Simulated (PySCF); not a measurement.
## NMR shielding calculation of CH10P2Si3

CH10P2Si3, SMILES [SiH3][Si@@]1(P)C[SiH2]P1, computed with GIAO PBE/pcSseg-1 NMR shielding, non-relativistic, gas phase (PySCF 2.14.0).

The geometry comes from this level: GFN2-xTB, coordinate held. Figures and captions count atoms from 1; the log counts them from 0 in places.

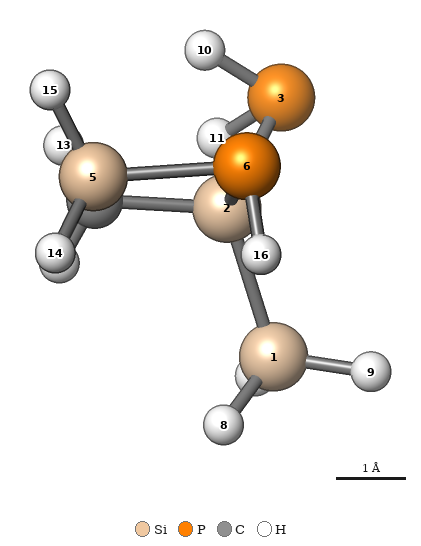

The structure as given in the input (ball-and-stick view, seen at a tilt; atoms are numbered from 1 in the order of the input).

## Input file
```
{"job": {"kind": "nmr", "xc": "PBE", "basis": "pcSseg-1", "every": 1, "pop": false}, "charge": 0, "multiplicity": 1}
Si    -2.178798    -0.514234    -1.081923
Si    -0.420641     0.559880     0.042815
P     -1.122936     2.156926     1.552096
C      0.793544    -0.721477     0.866918
Si     2.317031    -0.358034    -0.243770
P      1.282278     1.353550    -1.283579
H     -3.178684    -1.001440    -0.129794
H     -1.690180    -1.677294    -1.828562
H     -2.853957     0.363915    -2.035564
H      0.099870     1.876764     2.147182
H     -1.497060     1.014396     2.243572
H      0.440997    -1.750023     0.805715
H      0.988223    -0.523292     1.920243
H      2.637870    -1.483014    -1.120540
H      3.485842     0.103000     0.503386
H      0.887150     0.624940    -2.387187
```

The first line tells a small driver script what to run in PySCF; the rest is the geometry in Å.

Run as:
```bash
OMP_NUM_THREADS=1 python <driver script> task.json out
```

## Log
```
coarse grid: 15408 points
cycle   1  E = -1594.3083699616  dE =  1.849e-01  |g| = 5.129e-01  |ddm| = 3.817e+00
cycle   2  E = -1594.1574785148  dE =  1.509e-01  |g| = 8.577e-01  |ddm| = 1.681e+00
cycle   3  E = -1594.3763688785  dE = -2.189e-01  |g| = 1.138e-01  |ddm| = 1.274e+00
cycle   4  E = -1594.3799811222  dE = -3.612e-03  |g| = 5.416e-02  |ddm| = 2.788e-01
cycle   5  E = -1594.3808918347  dE = -9.107e-04  |g| = 1.254e-02  |ddm| = 1.139e-01
cycle   6  E = -1594.3809341159  dE = -4.228e-05  |g| = 6.785e-03  |ddm| = 3.633e-02
cycle   7  E = -1594.3809505218  dE = -1.641e-05  |g| = 1.236e-03  |ddm| = 1.447e-02
cycle   8  E = -1594.3809511013  dE = -5.795e-07  |g| = 2.400e-04  |ddm| = 2.687e-03
final grid: 124560 points
cycle   9  E = -1594.4246973779  dE = -2.048e-05  |g| = 8.447e-03  |ddm| = 3.414e-02
cycle  10  E = -1594.4246407476  dE =  5.663e-05  |g| = 1.609e-02  |ddm| = 2.894e-02
cycle  11  E = -1594.4247142770  dE = -7.353e-05  |g| = 1.576e-03  |ddm| = 2.316e-02
cycle  12  E = -1594.4247150858  dE = -8.087e-07  |g| = 3.383e-04  |ddm| = 3.507e-03
cycle  13  E = -1594.4247151212  dE = -3.541e-08  |g| = 9.949e-05  |ddm| = 6.505e-04
cycle  14  E = -1594.4247151240  dE = -2.844e-09  |g| = 2.965e-05  |ddm| = 2.011e-04
cycle  15  E = -1594.4247151244  dE = -3.483e-10  |g| = 5.249e-06  |ddm| = 6.626e-05
```

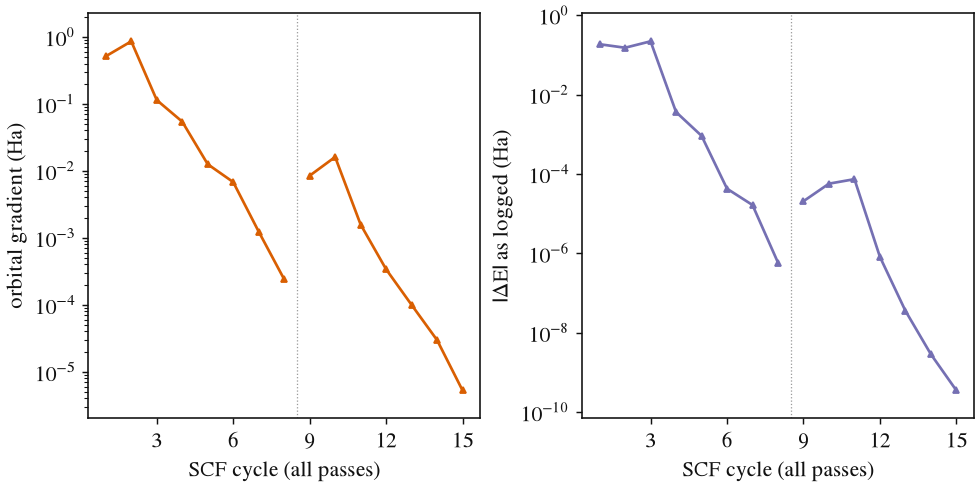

Convergence of the self-consistent field: orbital gradient and size of the energy change against the SCF cycle. The dotted line marks the change from a coarse to the final integration grid. The first 8 cycles use a coarse grid, the final grid takes over at cycle 9, and the field converges after 15 cycles in all.

```
converged SCF energy = -1594.4247151244

GIAO shielding tensors (ppm)
atom      isotropic    diamagn.    paramagn.     s11        s22        s33       span
  0 Si     437.241     881.278    -444.037    414.848    427.250    469.625     54.777
  1 Si     320.701     881.978    -561.277    258.015    343.697    360.393    102.378
  2 P      590.137     967.534    -377.397    541.178    590.834    638.397     97.219
  3 C      166.992     257.126     -90.134    138.025    165.620    197.331     59.307
  4 Si     385.891     881.519    -495.628    350.871    383.595    423.207     72.337
  5 P      559.918     968.938    -409.020    403.432    605.208    671.114    267.682
  6 H       27.976      29.282      -1.306     24.353     26.185     33.389      9.036
  7 H       27.902      29.708      -1.806     24.530     26.397     32.778      8.248
  8 H       27.962      29.030      -1.067     24.760     25.735     33.392      8.631
  9 H       30.496      31.376      -0.879     25.159     29.458     36.872     11.713
 10 H       30.902      30.857       0.045     26.082     29.068     37.557     11.475
 11 H       30.078      32.861      -2.783     26.852     27.890     35.491      8.639
 12 H       30.607      32.608      -2.001     27.048     29.184     35.590      8.542
 13 H       26.374      29.337      -2.963     23.655     24.026     31.443      7.788
 14 H       26.665      29.270      -2.604     23.339     24.187     32.469      9.130
 15 H       28.947      31.502      -2.555     25.090     27.395     34.357      9.267
```

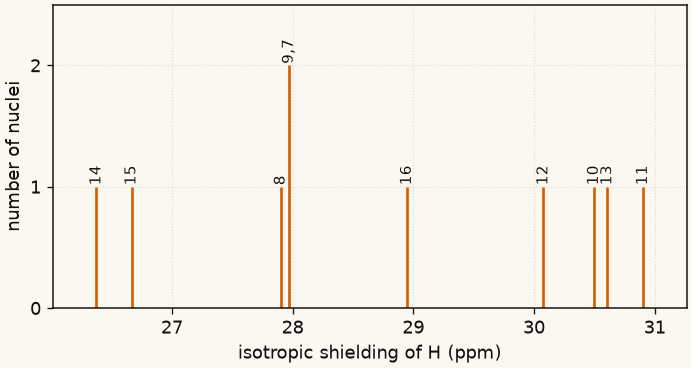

Isotropic shieldings of the hydrogen nuclei in this fixed geometry, labelled by atom number; shielding grows to the right, so chemical shift grows to the left. The least shielded is H14 (26.4 ppm), the most shielded H11 (30.9 ppm).

## Summary

```csv
quantity,value
outcome,converged
total energy,−1594.424715 hartree
HOMO,−5.91 eV
LUMO,−1.65 eV
dipole moment,2.07 D
"isotropic shielding, Si",320.7 to 437.2 ppm
"isotropic shielding, P",559.9 to 590.1 ppm
"isotropic shielding, C",167.0 ppm
"isotropic shielding, H",26.4 to 30.9 ppm
hardware,"1 CPU thread, shared host"
wall time,37 s
peak memory,0.69 GiB
```

Hardware used: one thread of Arm Neoverse V1. The machine was shared with other jobs.
